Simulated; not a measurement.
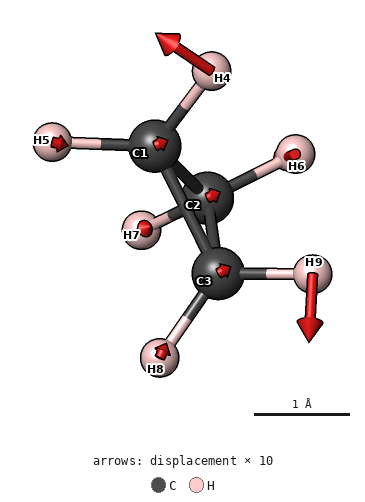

This is a relaxation of C3H6. The starting structure is drawn; red arrows show the displacements, magnified 10 times. The two geometries are superimposed by the best rigid fit.

The picture is a ball-and-stick view, seen from a free direction.

All numbers below come from RKS PBE0-D4/def2-TZVP.

Input file:
```yaml
crystal:
  periodic: [false, false, false]
  atoms:
    - {symbol: C, position_ang: [0.830640, 0.282375, 0.265216]}
    - {symbol: C, position_ang: [-0.643880, 0.508485, 0.406163]}
    - {symbol: C, position_ang: [-0.112994, -0.880869, 0.224530]}
    - {symbol: H, position_ang: [1.233086, 0.562747, -0.702118]}
    - {symbol: H, position_ang: [1.461800, 0.408918, 1.140858]}
    - {symbol: H, position_ang: [-1.116331, 0.922240, -0.478190]}
    - {symbol: H, position_ang: [-1.035198, 0.792069, 1.379586]}
    - {symbol: H, position_ang: [-0.135976, -1.560918, 1.071932]}
    - {symbol: H, position_ang: [-0.271151, -1.290576, -0.767212]}
basis:
  gaussian: {orbitals: def2-TZVP}
hamiltonian: {xc: pbe0, dispersion: d4}
relax: {f_tol: 0.005, max_steps: 200}
```

Run as
```bash
dft run in.yaml --threads 4 --pin off --events-out ev --progress --plain --max-ram 9574MiB
```

Question: Describe the change and its energy.

Answer: After 4 geometry steps the energy has fallen by 5.25 kJ/mol. The largest force component goes from 0.36 to 0.00024 eV/Å. The largest moves after the best rigid fit, 0.080 Å, are those of H4, H6 and H9. Largest moves by element: H 0.080 Å, C 0.016 Å. Bond angles that change, for instance: H4–C1–H5 118.2° → 114.3°, C2–C1–H4 114.2° → 118.0°. The run took 4 s on 4 threads of Intel Xeon Platinum 8488C, with other jobs on the host.
